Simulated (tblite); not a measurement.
**C7H18Cl2Si2: geometry relaxation**

System: C7H18Cl2Si2.
Method: GFN2-xTB geometry optimisation, gas phase (tblite 0.8.0).

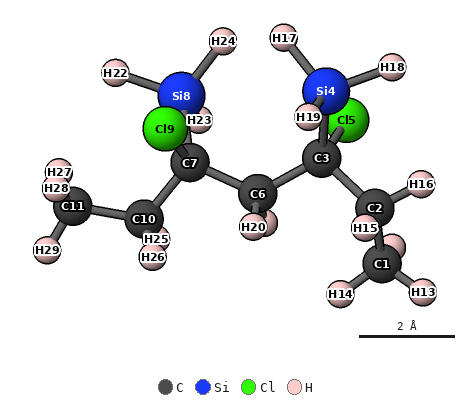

**Figure 1.** The starting structure (ball-and-stick view, seen at a tilt; atoms are numbered from 1 in the order of the input).

## Key numbers

- outcome: converged
- total energy: −999.9253 eV
- hardware: 1 CPU thread, shared host
- wall time: 2.9 s
- peak memory: 1.2 GiB

## Input
```
{"job": {"xc": "GFN2-xTB", "basis": "xTB", "kind": "relax"}, "charge": 0, "multiplicity": 1}
C     -2.735200    -1.837100    -0.743600
C     -2.727900    -0.305000    -0.664100
C     -1.571700     0.324900     0.225400
Si    -1.856500     2.243800     0.246400
Cl    -1.885800    -0.195600     1.945100
C     -0.200300    -0.218600    -0.271700
C      1.235200     0.292300     0.156600
Si     1.577900     0.464100     2.038300
Cl     1.531200     1.933100    -0.538300
C      2.249200    -0.698300    -0.522700
C      3.739100    -0.350800    -0.481100
H     -2.805700    -2.305900     0.244900
H     -3.626400    -2.155600    -1.303400
H     -1.858300    -2.220600    -1.265800
H     -2.654500     0.088100    -1.677700
H     -3.708600     0.012700    -0.268600
H     -0.926600     2.911500     1.202600
H     -3.254900     2.536700     0.660200
H     -1.661300     2.781300    -1.109200
H     -0.212900    -0.153600    -1.362600
H     -0.203700    -1.289600    -0.043800
H      2.966900     0.907000     2.285900
H      1.404800    -0.858200     2.696500
H      0.655200     1.438900     2.667100
H      2.133700    -1.694400    -0.088300
H      1.977400    -0.799800    -1.582600
H      4.130900    -0.323900     0.542900
H      3.956400     0.612200    -0.952400
H      4.312300    -1.111700    -1.023300
```

The first line tells a small driver script what to run in tblite; the rest is the geometry in Å.

Launch command:
```bash
OMP_NUM_THREADS=1 python <driver script> task.json out
```

## What the program printed
```
step      E/eV     max force
  0    -999.52972    0.905
  1    -999.59395    0.455
  2    -999.64208    0.359
  3    -999.66639    0.394
  4    -999.70380    0.318
  5    -999.72788    0.332
  6    -999.75590    0.416
  7    -999.77967    0.433
  8    -999.80273    0.362
  9    -999.82034    0.267
 10    -999.83287    0.263
 11    -999.84073    0.162
 12    -999.84608    0.165
 13    -999.85075    0.137
 14    -999.85517    0.161
 15    -999.85904    0.144
 16    -999.86274    0.119
 17    -999.86655    0.112
 18    -999.87002    0.125
 19    -999.87287    0.109
 20    -999.87551    0.098
 21    -999.87860    0.114
 22    -999.88244    0.134
 23    -999.88636    0.127
 24    -999.88944    0.112
 25    -999.89176    0.100
 26    -999.89385    0.094
 27    -999.89596    0.104
 28    -999.89807    0.104
 29    -999.90008    0.108
 30    -999.90200    0.099
 31    -999.90382    0.095
 32    -999.90540    0.079
 33    -999.90674    0.088
 34    -999.90793    0.094
 35    -999.90901    0.072
 36    -999.90993    0.058
 37    -999.91067    0.058
 38    -999.91134    0.067
 39    -999.91206    0.066
 40    -999.91282    0.060
 41    -999.91352    0.053
 42    -999.91410    0.054
 43    -999.91457    0.058
 44    -999.91503    0.056
 45    -999.91557    0.053
 46    -999.91623    0.052
 47    -999.91693    0.056
 48    -999.91752    0.058
 49    -999.91795    0.045
 50    -999.91832    0.036
 51    -999.91832    0.036
 52    -999.91850    0.032
 53    -999.91890    0.026
 54    -999.91903    0.024
 55    -999.91933    0.028
 56    -999.91945    0.028
 57    -999.91957    0.026
 58    -999.91967    0.022
 59    -999.91979    0.022
 60    -999.91991    0.020
 61    -999.92003    0.021
 62    -999.92016    0.026
 63    -999.92031    0.027
 64    -999.92047    0.028
 65    -999.92064    0.021
 66    -999.92082    0.031
 67    -999.92101    0.031
 68    -999.92121    0.028
 69    -999.92140    0.025
 70    -999.92162    0.034
 71    -999.92187    0.046
 72    -999.92212    0.040
 73    -999.92234    0.028
 74    -999.92252    0.031
 75    -999.92270    0.031
 76    -999.92291    0.036
 77    -999.92313    0.034
 78    -999.92335    0.031
 79    -999.92354    0.028
 80    -999.92371    0.026
 81    -999.92386    0.026
 82    -999.92398    0.024
 83    -999.92409    0.022
 84    -999.92420    0.023
 85    -999.92429    0.024
 86    -999.92437    0.018
 87    -999.92444    0.018
 88    -999.92451    0.018
 89    -999.92458    0.017
 90    -999.92464    0.017
 91    -999.92471    0.014
 92    -999.92477    0.016
 93    -999.92483    0.015
 94    -999.92488    0.015
 95    -999.92492    0.013
 96    -999.92495    0.012
 97    -999.92498    0.012
 98    -999.92500    0.009
 99    -999.92502    0.008
100    -999.92504    0.010
101    -999.92506    0.010
102    -999.92510    0.011
103    -999.92513    0.010
104    -999.92515    0.010
105    -999.92516    0.010
106    -999.92518    0.009
107    -999.92520    0.009
108    -999.92521    0.006
109    -999.92522    0.005
110    -999.92522    0.005
111    -999.92523    0.007
112    -999.92524    0.008
113    -999.92525    0.008
114    -999.92526    0.005
115    -999.92526    0.005
116    -999.92527    0.007
117    -999.92528    0.006
118    -999.92528    0.004
```

## Trajectory as extended XYZ (Å, eV, eV/Å), 8 of the 12 frames kept, from step=0 to step=118
```
29
Properties=species:S:1:pos:R:3:forces:R:3 step=0 energy=-999.52972
C    -2.7352   -1.8371   -0.7436   -0.3180  -0.0870  -0.0010
C    -2.7279   -0.3050   -0.6641    0.4650  -0.0370   0.7750
C    -1.5717    0.3249    0.2254   -0.2920  -0.0700  -0.6930
Si   -1.8565    2.2438    0.2464    0.2890   0.3640   0.2950
Cl   -1.8858   -0.1956    1.9451    0.2860   0.0380  -0.4210
C    -0.2003   -0.2186   -0.2717    0.2860   0.0240   0.2650
C     1.2352    0.2923    0.1566   -0.3300  -0.7840  -0.2940
Si    1.5779    0.4641    2.0383   -0.2260  -0.0350   0.6620
Cl    1.5312    1.9331   -0.5383   -0.2500  -0.1630   0.0340
C     2.2492   -0.6983   -0.5227   -0.2540   0.2970  -0.1770
C     3.7391   -0.3508   -0.4811    0.2050   0.1720   0.2230
H    -2.8057   -2.3059    0.2449    0.1590   0.2620  -0.2000
H    -3.6264   -2.1556   -1.3034    0.2860   0.1100   0.1030
H    -1.8583   -2.2206   -1.2658   -0.1020   0.0410   0.1000
H    -2.6545    0.0881   -1.6777    0.1730   0.1250   0.0220
H    -3.7086    0.0127   -0.2686    0.4840  -0.0070   0.0220
H    -0.9266    2.9115    1.2026   -0.3550  -0.3340  -0.3400
H    -3.2549    2.5367    0.6602    0.3890  -0.2290  -0.0940
H    -1.6613    2.7813   -1.1092    0.0060  -0.1410   0.1110
H    -0.2129   -0.1536   -1.3626   -0.1560   0.1870  -0.0650
H    -0.2037   -1.2896   -0.0438    0.1220   0.0420   0.1490
H     2.9669    0.9070    2.2859   -0.2870  -0.0410  -0.1720
H     1.4048   -0.8582    2.6965    0.0210   0.2860  -0.2810
H     0.6552    1.4389    2.6671    0.2710  -0.2360  -0.2910
H     2.1337   -1.6944   -0.0883   -0.1620   0.1190   0.2090
H     1.9774   -0.7998   -1.5826   -0.0530   0.1210   0.0900
H     4.1309   -0.3239    0.5429   -0.2160   0.0100  -0.2360
H     3.9564    0.6122   -0.9524   -0.2000  -0.1470   0.1190
H     4.3123   -1.1117   -1.0233   -0.2420   0.1140   0.0870
29
Properties=species:S:1:pos:R:3:forces:R:3 step=21 energy=-999.87860
C    -2.7051   -1.7959   -0.7037   -0.0220  -0.0280  -0.0150
C    -2.6568   -0.2752   -0.6196    0.0590   0.0300   0.0770
C    -1.4874    0.3073    0.1825    0.0560  -0.0220   0.0610
Si   -1.6911    2.2220    0.2149    0.0420  -0.0260   0.0020
Cl   -1.6570   -0.1932    1.9122   -0.0480  -0.0150  -0.0740
C    -0.1926   -0.3005   -0.3311    0.0520   0.0530   0.0610
C     1.1611    0.2272    0.1397   -0.0200   0.0620  -0.0760
Si    1.4559    0.4229    2.0328   -0.0450  -0.0340  -0.0420
Cl    1.3356    1.9025   -0.5145    0.0020  -0.0890  -0.0130
C     2.1909   -0.6918   -0.5335   -0.0300   0.0530   0.0160
C     3.6541   -0.2884   -0.4417    0.0090   0.0180   0.0280
H    -2.7246   -2.2392    0.2890    0.0050   0.0310   0.0140
H    -3.6038   -2.1002   -1.2335   -0.0460  -0.0190   0.0080
H    -1.8499   -2.1865   -1.2461    0.0070  -0.0630  -0.0360
H    -2.5727    0.1413   -1.6270   -0.0750  -0.0270  -0.0260
H    -3.5978    0.0772   -0.1948    0.0200   0.0290   0.0400
H    -0.8463    2.8707    1.2043    0.0000  -0.0270  -0.0070
H    -3.0912    2.3766    0.6189   -0.0230   0.0580   0.0250
H    -1.5345    2.7397   -1.1383    0.0440   0.0170  -0.0580
H    -0.2204   -0.2078   -1.4257   -0.0100  -0.0620   0.0790
H    -0.1886   -1.3662   -0.0736   -0.0560   0.0620  -0.0780
H     2.8347    0.8888    2.1797    0.0160   0.0130   0.0120
H     1.3098   -0.8911    2.6478   -0.0270  -0.0630   0.0220
H     0.6000    1.4414    2.6188   -0.0050   0.0110  -0.0250
H     2.0622   -1.6751   -0.0708    0.0670  -0.0130  -0.0520
H     1.9305   -0.7855   -1.5941    0.0270  -0.0100   0.0290
H     3.9953   -0.2800    0.5887    0.0200   0.0240   0.0050
H     3.8125    0.6954   -0.8765   -0.0190   0.0050   0.0320
H     4.2575   -1.0084   -0.9917    0.0000   0.0290  -0.0100
29
Properties=species:S:1:pos:R:3:forces:R:3 step=32 energy=-999.90540
C    -2.7263   -1.7958   -0.6770   -0.0260  -0.0170  -0.0230
C    -2.6682   -0.2721   -0.5974   -0.0150  -0.0260  -0.0090
C    -1.4770    0.2983    0.1776   -0.0060  -0.0420  -0.0350
Si   -1.6289    2.2211    0.1952    0.0250  -0.0290   0.0080
Cl   -1.6690   -0.2187    1.8963    0.0450   0.0440   0.0150
C    -0.1970   -0.3296   -0.3491    0.0400   0.0230   0.0210
C     1.1533    0.2015    0.1180    0.0510  -0.0260  -0.0350
Si    1.4085    0.3883    2.0183   -0.0150  -0.0060  -0.0110
Cl    1.3279    1.8622   -0.5596   -0.0240   0.0090   0.0480
C     2.2117   -0.6906   -0.5452    0.0390   0.0090   0.0040
C     3.6588   -0.2307   -0.4195   -0.0020  -0.0040   0.0100
H    -2.6943   -2.2299    0.3202   -0.0350   0.0070  -0.0260
H    -3.6518   -2.0967   -1.1618   -0.0520  -0.0100   0.0580
H    -1.9070   -2.2066   -1.2616    0.0130   0.0350  -0.0100
H    -2.6347    0.1416   -1.6087   -0.0010  -0.0030  -0.0140
H    -3.5887    0.0832   -0.1305   -0.0010   0.0040   0.0040
H    -0.7835    2.8522    1.1954    0.0120  -0.0180  -0.0060
H    -3.0211    2.4405    0.6012   -0.0220   0.0080  -0.0250
H    -1.4261    2.7232   -1.1585   -0.0280   0.0050  -0.0330
H    -0.2305   -0.2428   -1.4434   -0.0270  -0.0220   0.0490
H    -0.2061   -1.3960   -0.0979    0.0010   0.0500  -0.0190
H     2.7826    0.8599    2.1924    0.0300  -0.0260   0.0230
H     1.2293   -0.9248    2.6326    0.0120   0.0000  -0.0140
H     0.5591    1.4257    2.5813   -0.0030  -0.0100  -0.0050
H     2.1187   -1.6889   -0.1064   -0.0030   0.0300  -0.0080
H     1.9738   -0.7762   -1.6126    0.0200   0.0020   0.0520
H     3.9928   -0.2433    0.6144   -0.0210   0.0010  -0.0250
H     3.7747    0.7770   -0.8130    0.0110  -0.0460   0.0140
H     4.2993   -0.9038   -0.9880   -0.0170   0.0570  -0.0060
29
Properties=species:S:1:pos:R:3:forces:R:3 step=53 energy=-999.91890
C    -2.7735   -1.7962   -0.6561    0.0010  -0.0070   0.0000
C    -2.6828   -0.2749   -0.5865    0.0130   0.0090   0.0030
C    -1.4699    0.2907    0.1581    0.0080  -0.0020   0.0130
Si   -1.6115    2.2137    0.1447    0.0080   0.0060   0.0140
Cl   -1.6401   -0.1858    1.8912   -0.0020   0.0080  -0.0050
C    -0.1887   -0.3437   -0.3590    0.0020   0.0010   0.0060
C     1.1588    0.1937    0.1178   -0.0150   0.0110  -0.0080
Si    1.4059    0.3474    2.0230   -0.0060   0.0010   0.0140
Cl    1.3164    1.8668   -0.5311   -0.0060  -0.0080   0.0060
C     2.2358   -0.6718   -0.5458   -0.0100  -0.0030   0.0000
C     3.6717   -0.1867   -0.4042    0.0130   0.0040   0.0030
H    -2.6885   -2.2337    0.3356    0.0020   0.0180   0.0180
H    -3.7368   -2.0813   -1.0724   -0.0060  -0.0120  -0.0010
H    -1.9967   -2.2133   -1.2916    0.0070  -0.0140  -0.0070
H    -2.6661    0.1298   -1.6018    0.0020   0.0010  -0.0160
H    -3.5846    0.1033   -0.1012   -0.0010  -0.0050   0.0010
H    -0.7711    2.8308    1.1573   -0.0150   0.0190  -0.0040
H    -3.0074    2.4491    0.5336   -0.0080   0.0030  -0.0100
H    -1.4188    2.7037   -1.2167    0.0020  -0.0090   0.0010
H    -0.2208   -0.2680   -1.4530    0.0030   0.0090   0.0080
H    -0.2007   -1.4078   -0.1027    0.0020  -0.0020  -0.0050
H     2.7915    0.7704    2.2364    0.0150  -0.0170  -0.0110
H     1.2044   -0.9747    2.6105   -0.0120   0.0030  -0.0050
H     0.5872    1.4093    2.5855   -0.0050  -0.0070   0.0030
H     2.1570   -1.6732   -0.1147   -0.0010  -0.0210  -0.0020
H     2.0076   -0.7548   -1.6135    0.0010   0.0080  -0.0120
H     4.0070   -0.2370    0.6265    0.0090  -0.0050   0.0140
H     3.7691    0.8376   -0.7528   -0.0120   0.0160  -0.0050
H     4.3254   -0.8154   -1.0044    0.0100  -0.0070  -0.0140
29
Properties=species:S:1:pos:R:3:forces:R:3 step=64 energy=-999.92047
C    -2.7688   -1.7965   -0.6507    0.0020  -0.0060   0.0090
C    -2.6781   -0.2743   -0.5893   -0.0010  -0.0010   0.0020
C    -1.4686    0.2925    0.1608   -0.0070   0.0150   0.0050
Si   -1.6133    2.2160    0.1453   -0.0070   0.0070  -0.0110
Cl   -1.6474   -0.1818    1.8935    0.0130   0.0030  -0.0090
C    -0.1879   -0.3423   -0.3570   -0.0130   0.0050   0.0050
C     1.1592    0.1917    0.1205   -0.0040  -0.0020   0.0040
Si    1.4050    0.3407    2.0251    0.0020  -0.0050   0.0070
Cl    1.3146    1.8662   -0.5227    0.0020   0.0110   0.0090
C     2.2358   -0.6718   -0.5472    0.0060  -0.0030  -0.0100
C     3.6719   -0.1868   -0.4057    0.0170   0.0130  -0.0010
H    -2.6821   -2.2232    0.3454   -0.0060   0.0030   0.0220
H    -3.7335   -2.0853   -1.0618    0.0040  -0.0050  -0.0030
H    -1.9929   -2.2230   -1.2815   -0.0010   0.0110  -0.0150
H    -2.6572    0.1293   -1.6054    0.0040  -0.0160  -0.0050
H    -3.5831    0.1029   -0.1092    0.0040   0.0060   0.0000
H    -0.7883    2.8551    1.1572    0.0040  -0.0110  -0.0020
H    -3.0137    2.4506    0.5204    0.0000  -0.0050  -0.0090
H    -1.4134    2.6952   -1.2189    0.0000   0.0010  -0.0020
H    -0.2189   -0.2594   -1.4505   -0.0070  -0.0050   0.0020
H    -0.2024   -1.4077   -0.1066    0.0050   0.0000  -0.0010
H     2.7968    0.7473    2.2287    0.0050  -0.0070   0.0120
H     1.1868   -0.9782    2.6112   -0.0030  -0.0180   0.0050
H     0.5911    1.4038    2.5907   -0.0030   0.0120   0.0000
H     2.1567   -1.6772   -0.1253   -0.0040  -0.0050   0.0080
H     2.0085   -0.7456   -1.6157   -0.0080   0.0010  -0.0170
H     4.0139   -0.2418    0.6226   -0.0040  -0.0140   0.0160
H     3.7633    0.8399   -0.7480    0.0010   0.0270  -0.0070
H     4.3262   -0.8081   -1.0130   -0.0020  -0.0110  -0.0140
29
Properties=species:S:1:pos:R:3:forces:R:3 step=85 energy=-999.92429
C    -2.7588   -1.8045   -0.6082   -0.0010  -0.0040   0.0070
C    -2.6698   -0.2806   -0.5935   -0.0120  -0.0120  -0.0070
C    -1.4692    0.3085    0.1531   -0.0110  -0.0160  -0.0140
Si   -1.6234    2.2298    0.1089    0.0040  -0.0040   0.0040
Cl   -1.6513   -0.1384    1.8907    0.0040   0.0030   0.0080
C    -0.1855   -0.3270   -0.3545    0.0020  -0.0060  -0.0040
C     1.1614    0.1960    0.1348    0.0090  -0.0050  -0.0150
Si    1.4019    0.2947    2.0441   -0.0060  -0.0010  -0.0090
Cl    1.3202    1.8869   -0.4626   -0.0020   0.0060  -0.0030
C     2.2322   -0.6512   -0.5630    0.0120   0.0000  -0.0020
C     3.6713   -0.1741   -0.4196    0.0020   0.0030   0.0020
H    -2.6701   -2.1987    0.4014   -0.0010  -0.0040   0.0040
H    -3.7234   -2.1093   -1.0083    0.0080   0.0060  -0.0030
H    -1.9833   -2.2477   -1.2285   -0.0070   0.0050   0.0020
H    -2.6348    0.0896   -1.6217   -0.0050  -0.0030  -0.0040
H    -3.5811    0.1107   -0.1376    0.0020   0.0060   0.0050
H    -0.8302    2.8674    1.1470    0.0020   0.0030  -0.0020
H    -3.0363    2.4590    0.4376    0.0020   0.0060  -0.0010
H    -1.3899    2.6976   -1.2538    0.0100   0.0030   0.0010
H    -0.2086   -0.2411   -1.4480   -0.0090   0.0100   0.0010
H    -0.2026   -1.3937   -0.1102   -0.0070  -0.0010   0.0130
H     2.8095    0.6250    2.2769    0.0000   0.0000  -0.0060
H     1.1248   -1.0235    2.6085   -0.0070   0.0000  -0.0040
H     0.6289    1.3949    2.5990    0.0030  -0.0030   0.0110
H     2.1521   -1.6676   -0.1672    0.0060   0.0040  -0.0040
H     1.9963   -0.6951   -1.6320    0.0020   0.0010   0.0070
H     4.0268   -0.2796    0.6007   -0.0030   0.0020  -0.0010
H     3.7593    0.8682   -0.7148    0.0040  -0.0030   0.0030
H     4.3139   -0.7684   -1.0663   -0.0010   0.0070   0.0080
29
Properties=species:S:1:pos:R:3:forces:R:3 step=96 energy=-999.92495
C    -2.7611   -1.8093   -0.5955   -0.0020  -0.0020   0.0020
C    -2.6728   -0.2853   -0.5927   -0.0020   0.0030  -0.0010
C    -1.4715    0.3105    0.1478    0.0050  -0.0050   0.0030
Si   -1.6207    2.2324    0.0996    0.0030  -0.0040  -0.0020
Cl   -1.6525   -0.1242    1.8890    0.0020  -0.0010   0.0030
C    -0.1864   -0.3254   -0.3565    0.0030  -0.0040  -0.0030
C     1.1612    0.1975    0.1329   -0.0010   0.0070   0.0000
Si    1.3985    0.2836    2.0438   -0.0010  -0.0030  -0.0020
Cl    1.3195    1.8911   -0.4573    0.0000   0.0000   0.0000
C     2.2351   -0.6437   -0.5681   -0.0020   0.0010   0.0020
C     3.6737   -0.1665   -0.4187    0.0000   0.0010   0.0030
H    -2.6741   -2.1977    0.4163   -0.0010   0.0020   0.0100
H    -3.7243   -2.1169   -0.9960   -0.0050   0.0030  -0.0010
H    -1.9850   -2.2564   -1.2118    0.0040   0.0030  -0.0020
H    -2.6416    0.0755   -1.6242    0.0080   0.0060  -0.0060
H    -3.5827    0.1108   -0.1384   -0.0040  -0.0020   0.0090
H    -0.8342    2.8668    1.1446    0.0040   0.0010   0.0060
H    -3.0351    2.4688    0.4155   -0.0040   0.0000  -0.0010
H    -1.3712    2.7028   -1.2590    0.0000   0.0010  -0.0080
H    -0.2107   -0.2400   -1.4498    0.0010  -0.0020  -0.0050
H    -0.2039   -1.3912   -0.1088   -0.0020  -0.0060   0.0000
H     2.8105    0.5932    2.2799   -0.0030  -0.0020  -0.0030
H     1.1020   -1.0348    2.5977    0.0030  -0.0030  -0.0020
H     0.6415    1.3879    2.6130   -0.0010  -0.0020  -0.0060
H     2.1567   -1.6629   -0.1800   -0.0020  -0.0030   0.0010
H     2.0007   -0.6806   -1.6375    0.0030   0.0020  -0.0010
H     4.0292   -0.2835    0.6001   -0.0040   0.0030   0.0060
H     3.7622    0.8788   -0.7021   -0.0010   0.0040   0.0000
H     4.3169   -0.7534   -1.0710    0.0020   0.0020  -0.0010
29
Properties=species:S:1:pos:R:3:forces:R:3 step=118 energy=-999.92528
C    -2.7667   -1.8076   -0.5862   -0.0020  -0.0010  -0.0010
C    -2.6742   -0.2841   -0.5896    0.0010   0.0000   0.0000
C    -1.4689    0.3094    0.1458    0.0010   0.0010   0.0000
Si   -1.6155    2.2316    0.0932    0.0000   0.0010  -0.0010
Cl   -1.6468   -0.1233    1.8878    0.0010   0.0000   0.0000
C    -0.1859   -0.3291   -0.3610    0.0010  -0.0010   0.0010
C     1.1609    0.1948    0.1293    0.0000  -0.0020   0.0010
Si    1.3959    0.2738    2.0407   -0.0010  -0.0010   0.0000
Cl    1.3161    1.8897   -0.4563    0.0010   0.0040   0.0000
C     2.2383   -0.6407   -0.5724    0.0010   0.0010   0.0000
C     3.6742   -0.1582   -0.4135    0.0010   0.0000   0.0000
H    -2.6823   -2.1911    0.4279    0.0000   0.0000   0.0000
H    -3.7301   -2.1143   -0.9869   -0.0030   0.0010  -0.0010
H    -1.9904   -2.2586   -1.1995   -0.0010  -0.0030   0.0000
H    -2.6440    0.0741   -1.6223    0.0010   0.0000   0.0010
H    -3.5814    0.1156   -0.1327    0.0000   0.0000  -0.0020
H    -0.8348    2.8672    1.1423    0.0010   0.0000  -0.0010
H    -3.0316    2.4692    0.4025    0.0000   0.0000   0.0010
H    -1.3642    2.6987   -1.2666    0.0000   0.0000  -0.0010
H    -0.2104   -0.2443   -1.4545   -0.0010   0.0000   0.0020
H    -0.2040   -1.3948   -0.1126    0.0010  -0.0020  -0.0010
H     2.8080    0.5786    2.2819   -0.0010   0.0000  -0.0020
H     1.0983   -1.0470    2.5883    0.0010   0.0000   0.0010
H     0.6427    1.3808    2.6094    0.0000  -0.0010   0.0000
H     2.1613   -1.6624   -0.1900    0.0000   0.0020  -0.0010
H     2.0086   -0.6722   -1.6430    0.0000   0.0000   0.0000
H     4.0237   -0.2781    0.6070    0.0020   0.0000   0.0000
H     3.7590    0.8889   -0.6914    0.0010   0.0010   0.0000
H     4.3244   -0.7384   -1.0648   -0.0010  -0.0010  -0.0010
```

Hardware: one thread of AMD EPYC 7B13. The machine was shared with other jobs.
